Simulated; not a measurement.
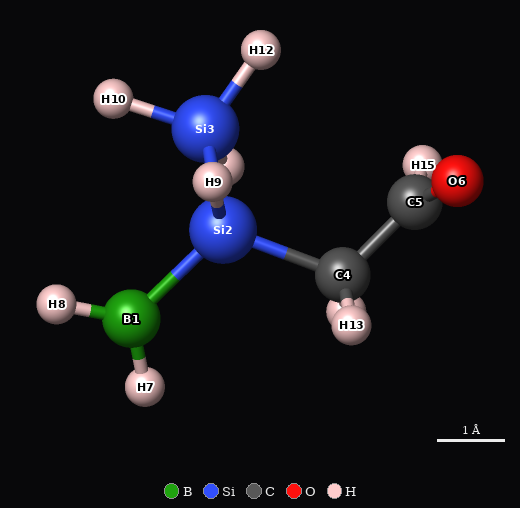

**Figure 1.** The structure as given in the input (ball-and-stick view, seen at a tilt; atoms are numbered from 1 in the order of the input).

## C₂H₉BOSi₂: molecular dynamics (part 1 of 2)

System: C₂H₉BOSi₂.
Method: RKS PBE-D4/STO-3G.

It belongs to a series of runs on one base structure; here: dynamics from the last frame of an earlier run. Figures and captions count atoms from 1; the log counts them from 0 in places.

The program's output:
```
Engine: dft, x86_64-unknown-linux-gnu
Functional definition: PBE
  parameter kappa = 0.804
  parameter beta = 0.06672455060314922
  exchange = pbe_x(kappa = kappa, mu = beta*pi^2/3)
  correlation = pbe_c(beta = beta)
662 factors; integrals over basis functions are off by at most 1.1e-5 eV
mean field evaluation 1: about -20435.1518 eV, gradient 3.1e1 eV
mean field evaluation 2: about -20354.3623 eV, gradient 1.2e2 eV
mean field evaluation 4: about -20437.7564 eV, gradient 9.0e0 eV
mean field evaluation 8: about -20438.1003 eV, gradient 8.7e-2 eV
mean field evaluation 16: about -20437.9573 eV, gradient 4.8e-5 eV
mean field -20437.95726573 eV, -751.0810761705 hartree, gradient 4.8e-5 eV, S^2 0.000000; 0 other end points of the search recorded, 0 dependent functions left out
the calculation of the forces begins
reference -20437.95729145 eV, -751.0810771157 hartree; 31, 31 occupied and 16, 16 virtual orbitals, 662 factors
md step     0: t =     0.00 fs  T =   200.0 K  F+E_penalty+E_count = -20438.32294423 eV  E_kin = 0.336076 eV  conserved = -20437.98686824 eV  (25 SCF iters)
these checks for a lower state are left out or cut short: starts, cluster_reference, orbital_swaps, neighbouring_geometries, increment
662 factors; integrals over basis functions are off by at most 1.0e-5 eV
mean field -20437.94840748 eV, -751.0807506359 hartree, gradient 9.4e-6 eV, S^2 0.000000; 0 other end points of the search recorded, 0 dependent functions left out
the calculation of the forces begins
reference -20437.94843323 eV, -751.0807515823 hartree; 31, 31 occupied and 16, 16 virtual orbitals, 662 factors
md step     1: t =     0.50 fs  T =   194.8 K  F+E_penalty+E_count = -20438.31391519 eV  E_kin = 0.327289 eV  conserved = -20437.98662636 eV  (27 SCF iters, 3 dispersion substeps)
[... from here on the SCF iterations and repeated set-up lines of each step are left out, up to the last step ...]
md step     2: t =     1.00 fs  T =   185.5 K  F+E_penalty+E_count = -20438.29802255 eV  E_kin = 0.311703 eV  conserved = -20437.98631937 eV  (27 SCF iters, 3 dispersion substeps)
md step     3: t =     1.50 fs  T =   174.9 K  F+E_penalty+E_count = -20438.28000843 eV  E_kin = 0.293953 eV  conserved = -20437.98605527 eV  (20 SCF iters, 3 dispersion substeps)
md step     4: t =     2.00 fs  T =   165.5 K  F+E_penalty+E_count = -20438.26398807 eV  E_kin = 0.278076 eV  conserved = -20437.98591234 eV  (20 SCF iters, 3 dispersion substeps)
md step     5: t =     2.50 fs  T =   158.5 K  F+E_penalty+E_count = -20438.25219623 eV  E_kin = 0.266274 eV  conserved = -20437.98592261 eV  (21 SCF iters, 3 dispersion substeps)
md step     6: t =     3.00 fs  T =   153.8 K  F+E_penalty+E_count = -20438.24448984 eV  E_kin = 0.258427 eV  conserved = -20437.98606274 eV  (20 SCF iters, 3 dispersion substeps)
md step     7: t =     3.50 fs  T =   150.2 K  F+E_penalty+E_count = -20438.23869848 eV  E_kin = 0.252431 eV  conserved = -20437.98626744 eV  (20 SCF iters, 3 dispersion substeps)
md step     8: t =     4.00 fs  T =   145.9 K  F+E_penalty+E_count = -20438.23163098 eV  E_kin = 0.245176 eV  conserved = -20437.98645479 eV  (21 SCF iters, 3 dispersion substeps)
md step     9: t =     4.50 fs  T =   139.2 K  F+E_penalty+E_count = -20438.22038078 eV  E_kin = 0.233833 eV  conserved = -20437.98654773 eV  (21 SCF iters, 3 dispersion substeps)
md step    10: t =     5.00 fs  T =   129.2 K  F+E_penalty+E_count = -20438.20354910 eV  E_kin = 0.217053 eV  conserved = -20437.98649615 eV  (21 SCF iters, 3 dispersion substeps)
md step    11: t =     5.50 fs  T =   116.5 K  F+E_penalty+E_count = -20438.18202339 eV  E_kin = 0.195727 eV  conserved = -20437.98629595 eV  (21 SCF iters, 3 dispersion substeps)
md step    12: t =     6.00 fs  T =   103.0 K  F+E_penalty+E_count = -20438.15900766 eV  E_kin = 0.173006 eV  conserved = -20437.98600202 eV  (21 SCF iters, 3 dispersion substeps)
md step    13: t =     6.50 fs  T =    91.3 K  F+E_penalty+E_count = -20438.13913091 eV  E_kin = 0.153410 eV  conserved = -20437.98572065 eV  (21 SCF iters, 3 dispersion substeps)
md step    14: t =     7.00 fs  T =    84.0 K  F+E_penalty+E_count = -20438.12678461 eV  E_kin = 0.141215 eV  conserved = -20437.98556948 eV  (21 SCF iters, 3 dispersion substeps)
md step    15: t =     7.50 fs  T =    82.5 K  F+E_penalty+E_count = -20438.12431765 eV  E_kin = 0.138701 eV  conserved = -20437.98561640 eV  (22 SCF iters, 3 dispersion substeps)
md step    16: t =     8.00 fs  T =    86.4 K  F+E_penalty+E_count = -20438.13100855 eV  E_kin = 0.145172 eV  conserved = -20437.98583692 eV  (22 SCF iters, 3 dispersion substeps)
md step    17: t =     8.50 fs  T =    93.6 K  F+E_penalty+E_count = -20438.14344085 eV  E_kin = 0.157315 eV  conserved = -20437.98612625 eV  (21 SCF iters, 3 dispersion substeps)
md step    18: t =     9.00 fs  T =   101.6 K  F+E_penalty+E_count = -20438.15709580 eV  E_kin = 0.170736 eV  conserved = -20437.98636005 eV  (21 SCF iters, 3 dispersion substeps)
md step    19: t =     9.50 fs  T =   108.2 K  F+E_penalty+E_count = -20438.16826346 eV  E_kin = 0.181806 eV  conserved = -20437.98645791 eV  (21 SCF iters, 3 dispersion substeps)
md step    20: t =    10.00 fs  T =   112.4 K  F+E_penalty+E_count = -20438.17531186 eV  E_kin = 0.188901 eV  conserved = -20437.98641096 eV  (22 SCF iters, 3 dispersion substeps)
md step    21: t =    10.50 fs  T =   114.6 K  F+E_penalty+E_count = -20438.17887197 eV  E_kin = 0.192603 eV  conserved = -20437.98626861 eV  (22 SCF iters, 3 dispersion substeps)
md step    22: t =    11.00 fs  T =   116.0 K  F+E_penalty+E_count = -20438.18110955 eV  E_kin = 0.195005 eV  conserved = -20437.98610415 eV  (21 SCF iters, 3 dispersion substeps)
md step    23: t =    11.50 fs  T =   118.2 K  F+E_penalty+E_count = -20438.18458653 eV  E_kin = 0.198602 eV  conserved = -20437.98598439 eV  (27 SCF iters, 3 dispersion substeps)
md step    24: t =    12.00 fs  T =   122.1 K  F+E_penalty+E_count = -20438.19120101 eV  E_kin = 0.205250 eV  conserved = -20437.98595126 eV  (21 SCF iters, 3 dispersion substeps)
md step    25: t =    12.50 fs  T =   128.2 K  F+E_penalty+E_count = -20438.20150482 eV  E_kin = 0.215489 eV  conserved = -20437.98601630 eV  (22 SCF iters, 3 dispersion substeps)
md step    26: t =    13.00 fs  T =   135.9 K  F+E_penalty+E_count = -20438.21449612 eV  E_kin = 0.228332 eV  conserved = -20437.98616419 eV  (22 SCF iters, 3 dispersion substeps)
md step    27: t =    13.50 fs  T =   143.7 K  F+E_penalty+E_count = -20438.22786159 eV  E_kin = 0.241506 eV  conserved = -20437.98635608 eV  (21 SCF iters, 3 dispersion substeps)
md step    28: t =    14.00 fs  T =   150.0 K  F+E_penalty+E_count = -20438.23861029 eV  E_kin = 0.252077 eV  conserved = -20437.98653365 eV  (20 SCF iters, 3 dispersion substeps)
md step    29: t =    14.50 fs  T =   153.2 K  F+E_penalty+E_count = -20438.24400387 eV  E_kin = 0.257372 eV  conserved = -20437.98663221 eV  (22 SCF iters, 3 dispersion substeps)
md step    30: t =    15.00 fs  T =   152.3 K  F+E_penalty+E_count = -20438.24257548 eV  E_kin = 0.255975 eV  conserved = -20437.98660072 eV  (21 SCF iters, 3 dispersion substeps)
md step    31: t =    15.50 fs  T =   147.9 K  F+E_penalty+E_count = -20438.23490354 eV  E_kin = 0.248475 eV  conserved = -20437.98642874 eV  (21 SCF iters, 3 dispersion substeps)
md step    32: t =    16.00 fs  T =   141.4 K  F+E_penalty+E_count = -20438.22373617 eV  E_kin = 0.237572 eV  conserved = -20437.98616441 eV  (21 SCF iters, 3 dispersion substeps)
md step    33: t =    16.50 fs  T =   135.3 K  F+E_penalty+E_count = -20438.21320779 eV  E_kin = 0.227300 eV  conserved = -20437.98590815 eV  (22 SCF iters, 3 dispersion substeps)
md step    34: t =    17.00 fs  T =   131.8 K  F+E_penalty+E_count = -20438.20727875 eV  E_kin = 0.221506 eV  conserved = -20437.98577242 eV  (21 SCF iters, 3 dispersion substeps)
md step    35: t =    17.50 fs  T =   132.2 K  F+E_penalty+E_count = -20438.20802973 eV  E_kin = 0.222208 eV  conserved = -20437.98582125 eV  (20 SCF iters, 3 dispersion substeps)
md step    36: t =    18.00 fs  T =   136.1 K  F+E_penalty+E_count = -20438.21469868 eV  E_kin = 0.228666 eV  conserved = -20437.98603286 eV  (20 SCF iters, 3 dispersion substeps)
md step    37: t =    18.50 fs  T =   141.5 K  F+E_penalty+E_count = -20438.22402454 eV  E_kin = 0.237716 eV  conserved = -20437.98630834 eV  (22 SCF iters, 3 dispersion substeps)
md step    38: t =    19.00 fs  T =   145.9 K  F+E_penalty+E_count = -20438.23173498 eV  E_kin = 0.245204 eV  conserved = -20437.98653065 eV  (22 SCF iters, 3 dispersion substeps)
md step    39: t =    19.50 fs  T =   147.4 K  F+E_penalty+E_count = -20438.23435033 eV  E_kin = 0.247731 eV  conserved = -20437.98661939 eV  (21 SCF iters, 3 dispersion substeps)
md step    40: t =    20.00 fs  T =   145.1 K  F+E_penalty+E_count = -20438.23043142 eV  E_kin = 0.243870 eV  conserved = -20437.98656174 eV  (21 SCF iters, 3 dispersion substeps)
md step    41: t =    20.50 fs  T =   139.5 K  F+E_penalty+E_count = -20438.22081617 eV  E_kin = 0.234415 eV  conserved = -20437.98640117 eV  (21 SCF iters, 3 dispersion substeps)
md step    42: t =    21.00 fs  T =   132.0 K  F+E_penalty+E_count = -20438.20797685 eV  E_kin = 0.221771 eV  conserved = -20437.98620600 eV  (21 SCF iters, 3 dispersion substeps)
md step    43: t =    21.50 fs  T =   124.3 K  F+E_penalty+E_count = -20438.19497073 eV  E_kin = 0.208933 eV  conserved = -20437.98603730 eV  (22 SCF iters, 3 dispersion substeps)
md step    44: t =    22.00 fs  T =   118.2 K  F+E_penalty+E_count = -20438.18447632 eV  E_kin = 0.198545 eV  conserved = -20437.98593135 eV  (21 SCF iters, 3 dispersion substeps)
md step    45: t =    22.50 fs  T =   114.4 K  F+E_penalty+E_count = -20438.17819048 eV  E_kin = 0.192289 eV  conserved = -20437.98590161 eV  (22 SCF iters, 3 dispersion substeps)
md step    46: t =    23.00 fs  T =   113.5 K  F+E_penalty+E_count = -20438.17659502 eV  E_kin = 0.190649 eV  conserved = -20437.98594618 eV  (21 SCF iters, 3 dispersion substeps)
md step    47: t =    23.50 fs  T =   114.8 K  F+E_penalty+E_count = -20438.17898490 eV  E_kin = 0.192933 eV  conserved = -20437.98605182 eV  (22 SCF iters, 3 dispersion substeps)
md step    48: t =    24.00 fs  T =   117.5 K  F+E_penalty+E_count = -20438.18369656 eV  E_kin = 0.197506 eV  conserved = -20437.98619095 eV  (21 SCF iters, 3 dispersion substeps)
md step    49: t =    24.50 fs  T =   120.4 K  F+E_penalty+E_count = -20438.18857420 eV  E_kin = 0.202256 eV  conserved = -20437.98631827 eV  (26 SCF iters, 3 dispersion substeps)
md step    50: t =    25.00 fs  T =   122.2 K  F+E_penalty+E_count = -20438.19169691 eV  E_kin = 0.205317 eV  conserved = -20437.98637945 eV  (22 SCF iters, 3 dispersion substeps)
md step    51: t =    25.50 fs  T =   122.5 K  F+E_penalty+E_count = -20438.19220094 eV  E_kin = 0.205862 eV  conserved = -20437.98633849 eV  (22 SCF iters, 3 dispersion substeps)
md step    52: t =    26.00 fs  T =   121.7 K  F+E_penalty+E_count = -20438.19079038 eV  E_kin = 0.204582 eV  conserved = -20437.98620812 eV  (21 SCF iters, 3 dispersion substeps)
md step    53: t =    26.50 fs  T =   121.1 K  F+E_penalty+E_count = -20438.18950816 eV  E_kin = 0.203454 eV  conserved = -20437.98605414 eV  (21 SCF iters, 3 dispersion substeps)
md step    54: t =    27.00 fs  T =   121.8 K  F+E_penalty+E_count = -20438.19070865 eV  E_kin = 0.204743 eV  conserved = -20437.98596516 eV  (21 SCF iters, 3 dispersion substeps)
md step    55: t =    27.50 fs  T =   124.8 K  F+E_penalty+E_count = -20438.19573267 eV  E_kin = 0.209739 eV  conserved = -20437.98599377 eV  (21 SCF iters, 3 dispersion substeps)
md step    56: t =    28.00 fs  T =   129.7 K  F+E_penalty+E_count = -20438.20412611 eV  E_kin = 0.218005 eV  conserved = -20437.98612157 eV  (21 SCF iters, 3 dispersion substeps)
md step    57: t =    28.50 fs  T =   135.5 K  F+E_penalty+E_count = -20438.21392422 eV  E_kin = 0.227652 eV  conserved = -20437.98627256 eV  (22 SCF iters, 3 dispersion substeps)
md step    58: t =    29.00 fs  T =   140.7 K  F+E_penalty+E_count = -20438.22278885 eV  E_kin = 0.236422 eV  conserved = -20437.98636705 eV  (21 SCF iters, 3 dispersion substeps)
md step    59: t =    29.50 fs  T =   144.5 K  F+E_penalty+E_count = -20438.22921002 eV  E_kin = 0.242838 eV  conserved = -20437.98637231 eV  (21 SCF iters, 3 dispersion substeps)
md step    60: t =    30.00 fs  T =   146.8 K  F+E_penalty+E_count = -20438.23302160 eV  E_kin = 0.246706 eV  conserved = -20437.98631510 eV  (22 SCF iters, 3 dispersion substeps)
md step    61: t =    30.50 fs  T =   148.0 K  F+E_penalty+E_count = -20438.23502128 eV  E_kin = 0.248765 eV  conserved = -20437.98625623 eV  (20 SCF iters, 3 dispersion substeps)
md step    62: t =    31.00 fs  T =   148.7 K  F+E_penalty+E_count = -20438.23607021 eV  E_kin = 0.249823 eV  conserved = -20437.98624713 eV  (20 SCF iters, 3 dispersion substeps)
md step    63: t =    31.50 fs  T =   148.8 K  F+E_penalty+E_count = -20438.23631328 eV  E_kin = 0.250014 eV  conserved = -20437.98629913 eV  (21 SCF iters, 3 dispersion substeps)
md step    64: t =    32.00 fs  T =   147.9 K  F+E_penalty+E_count = -20438.23498591 eV  E_kin = 0.248603 eV  conserved = -20437.98638258 eV  (20 SCF iters, 3 dispersion substeps)
md step    65: t =    32.50 fs  T =   145.4 K  F+E_penalty+E_count = -20438.23083959 eV  E_kin = 0.244389 eV  conserved = -20437.98645062 eV  (21 SCF iters, 3 dispersion substeps)
md step    66: t =    33.00 fs  T =   140.7 K  F+E_penalty+E_count = -20438.22284624 eV  E_kin = 0.236380 eV  conserved = -20437.98646596 eV  (21 SCF iters, 3 dispersion substeps)
md step    67: t =    33.50 fs  T =   133.5 K  F+E_penalty+E_count = -20438.21076619 eV  E_kin = 0.224348 eV  conserved = -20437.98641813 eV  (22 SCF iters, 3 dispersion substeps)
md step    68: t =    34.00 fs  T =   124.4 K  F+E_penalty+E_count = -20438.19533554 eV  E_kin = 0.209016 eV  conserved = -20437.98631979 eV  (22 SCF iters, 3 dispersion substeps)
md step    69: t =    34.50 fs  T =   114.2 K  F+E_penalty+E_count = -20438.17809795 eV  E_kin = 0.191904 eV  conserved = -20437.98619346 eV  (21 SCF iters, 3 dispersion substeps)
md step    70: t =    35.00 fs  T =   104.1 K  F+E_penalty+E_count = -20438.16105808 eV  E_kin = 0.174995 eV  conserved = -20437.98606258 eV  (21 SCF iters, 3 dispersion substeps)
md step    71: t =    35.50 fs  T =    95.4 K  F+E_penalty+E_count = -20438.14630992 eV  E_kin = 0.160361 eV  conserved = -20437.98594848 eV  (20 SCF iters, 3 dispersion substeps)
md step    72: t =    36.00 fs  T =    89.2 K  F+E_penalty+E_count = -20438.13568183 eV  E_kin = 0.149808 eV  conserved = -20437.98587369 eV  (21 SCF iters, 3 dispersion substeps)
md step    73: t =    36.50 fs  T =    86.0 K  F+E_penalty+E_count = -20438.13035390 eV  E_kin = 0.144490 eV  conserved = -20437.98586427 eV  (20 SCF iters, 3 dispersion substeps)
md step    74: t =    37.00 fs  T =    86.0 K  F+E_penalty+E_count = -20438.13045787 eV  E_kin = 0.144522 eV  conserved = -20437.98593549 eV  (25 SCF iters, 3 dispersion substeps)
md step    75: t =    37.50 fs  T =    88.5 K  F+E_penalty+E_count = -20438.13486376 eV  E_kin = 0.148791 eV  conserved = -20437.98607263 eV  (21 SCF iters, 3 dispersion substeps)
md step    76: t =    38.00 fs  T =    92.4 K  F+E_penalty+E_count = -20438.14143410 eV  E_kin = 0.155210 eV  conserved = -20437.98622396 eV  (20 SCF iters, 3 dispersion substeps)
md step    77: t =    38.50 fs  T =    96.1 K  F+E_penalty+E_count = -20438.14782788 eV  E_kin = 0.161507 eV  conserved = -20437.98632119 eV  (21 SCF iters, 3 dispersion substeps)
md step    78: t =    39.00 fs  T =    98.9 K  F+E_penalty+E_count = -20438.15253749 eV  E_kin = 0.166219 eV  conserved = -20437.98631806 eV  (21 SCF iters, 3 dispersion substeps)
md step    79: t =    39.50 fs  T =   100.8 K  F+E_penalty+E_count = -20438.15558537 eV  E_kin = 0.169366 eV  conserved = -20437.98621946 eV  (20 SCF iters, 3 dispersion substeps)
md step    80: t =    40.00 fs  T =   102.6 K  F+E_penalty+E_count = -20438.15844433 eV  E_kin = 0.172362 eV  conserved = -20437.98608196 eV  (21 SCF iters, 3 dispersion substeps)
md step    81: t =    40.50 fs  T =   105.5 K  F+E_penalty+E_count = -20438.16318716 eV  E_kin = 0.177206 eV  conserved = -20437.98598132 eV  (20 SCF iters, 3 dispersion substeps)
md step    82: t =    41.00 fs  T =   110.3 K  F+E_penalty+E_count = -20438.17133263 eV  E_kin = 0.185360 eV  conserved = -20437.98597244 eV  (20 SCF iters, 3 dispersion substeps)
md step    83: t =    41.50 fs  T =   117.2 K  F+E_penalty+E_count = -20438.18300186 eV  E_kin = 0.196938 eV  conserved = -20437.98606343 eV  (21 SCF iters, 3 dispersion substeps)
md step    84: t =    42.00 fs  T =   125.3 K  F+E_penalty+E_count = -20438.19677683 eV  E_kin = 0.210558 eV  conserved = -20437.98621903 eV  (20 SCF iters, 3 dispersion substeps)
md step    85: t =    42.50 fs  T =   133.2 K  F+E_penalty+E_count = -20438.21022348 eV  E_kin = 0.223839 eV  conserved = -20437.98638491 eV  (20 SCF iters, 3 dispersion substeps)
md step    86: t =    43.00 fs  T =   139.4 K  F+E_penalty+E_count = -20438.22072679 eV  E_kin = 0.234214 eV  conserved = -20437.98651269 eV  (21 SCF iters, 3 dispersion substeps)
md step    87: t =    43.50 fs  T =   142.6 K  F+E_penalty+E_count = -20438.22625853 eV  E_kin = 0.239686 eV  conserved = -20437.98657222 eV  (20 SCF iters, 3 dispersion substeps)
md step    88: t =    44.00 fs  T =   142.4 K  F+E_penalty+E_count = -20438.22587648 eV  E_kin = 0.239326 eV  conserved = -20437.98655072 eV  (27 SCF iters, 3 dispersion substeps)
md step    89: t =    44.50 fs  T =   138.9 K  F+E_penalty+E_count = -20438.21993653 eV  E_kin = 0.233485 eV  conserved = -20437.98645123 eV  (21 SCF iters, 3 dispersion substeps)
md step    90: t =    45.00 fs  T =   133.2 K  F+E_penalty+E_count = -20438.21004226 eV  E_kin = 0.223749 eV  conserved = -20437.98629310 eV  (21 SCF iters, 3 dispersion substeps)
md step    91: t =    45.50 fs  T =   126.5 K  F+E_penalty+E_count = -20438.19871332 eV  E_kin = 0.212597 eV  conserved = -20437.98611681 eV  (22 SCF iters, 3 dispersion substeps)
md step    92: t =    46.00 fs  T =   120.7 K  F+E_penalty+E_count = -20438.18872317 eV  E_kin = 0.202741 eV  conserved = -20437.98598178 eV  (21 SCF iters, 3 dispersion substeps)
md step    93: t =    46.50 fs  T =   116.8 K  F+E_penalty+E_count = -20438.18216998 eV  E_kin = 0.196224 eV  conserved = -20437.98594632 eV  (21 SCF iters, 3 dispersion substeps)
md step    94: t =    47.00 fs  T =   115.2 K  F+E_penalty+E_count = -20438.17959286 eV  E_kin = 0.193558 eV  conserved = -20437.98603500 eV  (20 SCF iters, 3 dispersion substeps)
md step    95: t =    47.50 fs  T =   115.1 K  F+E_penalty+E_count = -20438.17963022 eV  E_kin = 0.193419 eV  conserved = -20437.98621128 eV  (20 SCF iters, 3 dispersion substeps)
md step    96: t =    48.00 fs  T =   115.0 K  F+E_penalty+E_count = -20438.17960472 eV  E_kin = 0.193221 eV  conserved = -20437.98638381 eV  (21 SCF iters, 3 dispersion substeps)
md step    97: t =    48.50 fs  T =   113.4 K  F+E_penalty+E_count = -20438.17692508 eV  E_kin = 0.190474 eV  conserved = -20437.98645074 eV  (22 SCF iters, 3 dispersion substeps)
md step    98: t =    49.00 fs  T =   109.7 K  F+E_penalty+E_count = -20438.17062348 eV  E_kin = 0.184263 eV  conserved = -20437.98636051 eV  (26 SCF iters, 3 dispersion substeps)
md step    99: t =    49.50 fs  T =   104.7 K  F+E_penalty+E_count = -20438.16212272 eV  E_kin = 0.175975 eV  conserved = -20437.98614731 eV  (21 SCF iters, 3 dispersion substeps)
md step   100: t =    50.00 fs  T =   100.4 K  F+E_penalty+E_count = -20438.15469929 eV  E_kin = 0.168781 eV  conserved = -20437.98591825 eV  (22 SCF iters, 3 dispersion substeps)
md step   101: t =    50.50 fs  T =    98.8 K  F+E_penalty+E_count = -20438.15186312 eV  E_kin = 0.166072 eV  conserved = -20437.98579112 eV  (22 SCF iters, 3 dispersion substeps)
md step   102: t =    51.00 fs  T =   101.0 K  F+E_penalty+E_count = -20438.15556794 eV  E_kin = 0.169740 eV  conserved = -20437.98582759 eV  (22 SCF iters, 3 dispersion substeps)
md step   103: t =    51.50 fs  T =   106.7 K  F+E_penalty+E_count = -20438.16526172 eV  E_kin = 0.179258 eV  conserved = -20437.98600397 eV  (22 SCF iters, 3 dispersion substeps)
md step   104: t =    52.00 fs  T =   114.3 K  F+E_penalty+E_count = -20438.17822109 eV  E_kin = 0.191984 eV  conserved = -20437.98623671 eV  (21 SCF iters, 3 dispersion substeps)
```

Cost: the PBE-D4/STO-3G dynamics run behind this (15 atoms in its input) took 14 min on one thread of AMD EPYC (Zen 3), with a peak memory of 0.12 GiB. The command was `dft run input.yaml --threads 1 --pin off --max-ram 2048MiB --backend cpu --events-out ev --progress --plain --runs-dir out`. The host was shared, so the time is rough. The program was a development build.
